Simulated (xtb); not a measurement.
# GaH2SF3 (SMILES [F][Ga]([F])([F])<-[SH2]): GFN1-xTB

What is the energy change on altering one bond length of GaH2SF3 at GFN1-xTB? 

The results are computed with xtb 6.7.1.

15 further runs of the same task are left out: 15 set aside as unsound or not needed.

## 1. Starting point

The species is GaH2SF3 (7 atoms), meant as a singlet with charge 0. SMILES: `[F][Ga]([F])([F])<-[SH2]`. The shape comes from GFN2-xTB, which is rough for such elements, and wasn't checked as a minimum.

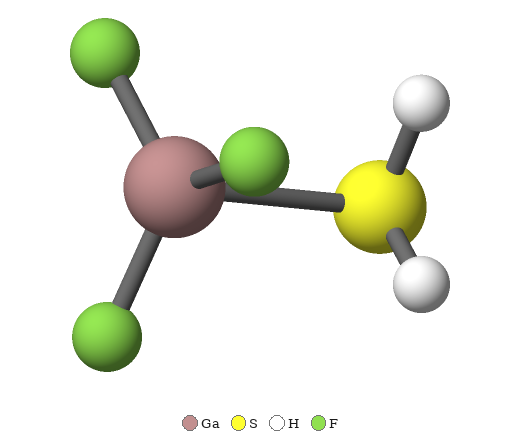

Viewed from a chosen angle; gallium pink, sulfur yellow, hydrogen white, fluorine green.

## 2. Energy and forces at GFN1-xTB

Input file detailed.inp:

```
$chrg 0
$spin 0
$end
```

Input file start.xyz:

```xyz
7

Ga     0.15863000    -0.27072000    -0.93902000
S      0.13822000    -0.23590000     1.56590000
H      0.50758000     1.05047000     1.51808000
H     -1.16391000     0.07344000     1.51495000
F      1.85351000    -0.17376000    -1.32302000
F     -0.72500000     1.25216000    -1.02722000
F     -0.76902000    -1.69570000    -1.30967000
```

On the command line:

```bash
xtb start.xyz --json --grad -I detailed.inp --gfn1 -P 1 > start.out 2> xtb.err
```

Standard output, shortened:

```text
* xtb version 6.7.1
[...]
[WARNING] Please study the warnings concerning your input carefully
-1- prog_main_parseArguments: The use of '--gfn1' is discouraged, please use '--gfn 1' next time
########################################################################
[...]
          :  # basis functions                  36          :
[...]
          :  # electrons                        32          :
[...]
          :  Hamiltonian                  GFN1-xTB          :
[...]
          :  net charge                          0          :
          :  unpaired electrons                  0          :
[...]
   *** convergence criteria satisfied after 10 iterations ***
[...]
         ::                     SUMMARY                     ::
         :::::::::::::::::::::::::::::::::::::::::::::::::::::
         :: total energy             -21.673077622184 Eh    ::
         :: gradient norm              0.037817566976 Eh/a0 ::
         :: HOMO-LUMO gap              5.871583942640 eV    ::
         ::.................................................::
         :: SCC energy               -21.703567373528 Eh    ::
         :: -> electrostatic           0.093509706077 Eh    ::
         :: repulsion energy           0.032381773588 Eh    ::
         :: dispersion energy         -0.001892022244 Eh    ::
         :: halogen bond corr.         0.000000000000 Eh    ::
         :: add. restraining           0.000000000000 Eh    ::
         :: total charge              -0.000000000000 e     ::
         :::::::::::::::::::::::::::::::::::::::::::::::::::::
[...]
        16        2.0000           -0.4826487             -13.1335 (HOMO)
        17                         -0.2668720              -7.2620 (LUMO)
[...]
     #   Z sym  total        # sym  WBO       # sym  WBO       # sym  WBO
 ---------------------------------------------------------------------------
     1  31 Ga   3.424 --     5 F    0.987     7 F    0.986     6 F    0.935
                             2 S    0.478
     2  16 S    2.454 --     3 H    0.940     4 H    0.940     1 Ga   0.478
     3   1 H    0.966 --     2 S    0.940
     4   1 H    0.966 --     2 S    0.940
     5   9 F    1.134 --     1 Ga   0.987
     6   9 F    1.087 --     1 Ga   0.935
     7   9 F    1.133 --     1 Ga   0.986
 ---------------------------------------------------------------------------
[...]
          | TOTAL ENERGY              -21.673077622184 Eh   |
          | GRADIENT NORM               0.037817566976 Eh/α |
          | HOMO-LUMO GAP               5.871583942640 eV   |
           -------------------------------------------------
[...]
```

Standard error:

```text
normal termination of xtb
```

Wall time 0.043 s (1 thread of Intel Xeon Platinum 8488C (Sapphire Rapids), shared host).

## 3. The distorted shape, same level

Input file input.xyz:

```xyz
7
Ga(H2S)F3
Ga    -0.09558300    -0.28526300    -0.88142400
S     -0.11599300    -0.25044300     1.62349600
H      0.25336700     1.03592700     1.57567600
H     -1.41812300     0.05889700     1.57254600
F      1.85351000    -0.17376000    -1.32302000
F     -0.97921300     1.23761700    -0.96962400
F     -1.02323300    -1.71024300    -1.25207400
```

On the command line:

```bash
xtb --gfn 1 --grad --parallel 1 -- input.xyz > input.out 2> xtb.err
```

Standard output, shortened:

```text
* xtb version 6.7.1
[...]
          :  # basis functions                  36          :
[...]
          :  # electrons                        32          :
[...]
          :  Hamiltonian                  GFN1-xTB          :
[...]
          :  net charge                          0          :
          :  unpaired electrons                  0          :
[...]
   *** convergence criteria satisfied after 9 iterations ***
[...]
         ::                     SUMMARY                     ::
         :::::::::::::::::::::::::::::::::::::::::::::::::::::
         :: total energy             -21.655948247552 Eh    ::
         :: gradient norm              0.063433363520 Eh/a0 ::
         :: HOMO-LUMO gap              4.472263658106 eV    ::
         ::.................................................::
         :: SCC energy               -21.682439750509 Eh    ::
         :: -> electrostatic           0.097370931967 Eh    ::
         :: repulsion energy           0.028363094859 Eh    ::
         :: dispersion energy         -0.001871591902 Eh    ::
         :: halogen bond corr.         0.000000000000 Eh    ::
         :: add. restraining           0.000000000000 Eh    ::
         :: total charge               0.000000000000 e     ::
         :::::::::::::::::::::::::::::::::::::::::::::::::::::
[...]
        16        2.0000           -0.4690680             -12.7640 (HOMO)
        17                         -0.3047154              -8.2917 (LUMO)
[...]
     #   Z sym  total        # sym  WBO       # sym  WBO       # sym  WBO
 ---------------------------------------------------------------------------
     1  31 Ga   3.385 --     7 F    0.994     6 F    0.944     5 F    0.921
                             2 S    0.490
     2  16 S    2.474 --     4 H    0.939     3 H    0.939     1 Ga   0.490
     3   1 H    0.965 --     2 S    0.939
     4   1 H    0.965 --     2 S    0.939
     5   9 F    1.074 --     1 Ga   0.921
     6   9 F    1.107 --     1 Ga   0.944
     7   9 F    1.153 --     1 Ga   0.994
 ---------------------------------------------------------------------------
[...]
          | TOTAL ENERGY              -21.655948247552 Eh   |
          | GRADIENT NORM               0.063433363520 Eh/α |
          | HOMO-LUMO GAP               4.472263658106 eV   |
           -------------------------------------------------
[...]
```

Standard error:

```text
normal termination of xtb
```

It took 0.043 s on 1 thread of Intel Xeon Platinum 8488C (Sapphire Rapids), shared host.

## 4. What came out

At GFN1-xTB:

```
                                                          quantity         value
                                         first shape: total energy  -21.67308 Eh
                                        first shape: dipole moment        5.60 D
                                          first shape: HOMO energy     -13.13 eV
                                          first shape: LUMO energy      -7.26 eV
                                        first shape: HOMO–LUMO gap       5.87 eV
                                    first shape: dispersion energy  -4.97 kJ/mol
                             first shape: largest force on an atom    1.030 eV/Å
                                     distorted shape: total energy  -21.65595 Eh
                                    distorted shape: dipole moment        6.19 D
                                      distorted shape: HOMO energy     -12.76 eV
                                      distorted shape: LUMO energy      -8.29 eV
                                    distorted shape: HOMO–LUMO gap       4.47 eV
                                distorted shape: dispersion energy  -4.91 kJ/mol
                         distorted shape: largest force on an atom    2.378 eV/Å
energy change with the Ga1–F5 bond stretched from 1.741 to 2.002 Å      0.466 eV
```

**Reading.** With the Ga1–F5 bond stretched from 1.741 to 2.002 Å the energy rises by 0.47 eV (45.0 kJ/mol). The first shape isn't relaxed at this level, so the change isn't measured from a minimum. The largest force (first shape) is 1.03 eV/Å: the shape isn't a stationary point for this species at this level. Mulliken charges (first shape) run from -0.37 on F6 to +0.70 on Ga1.
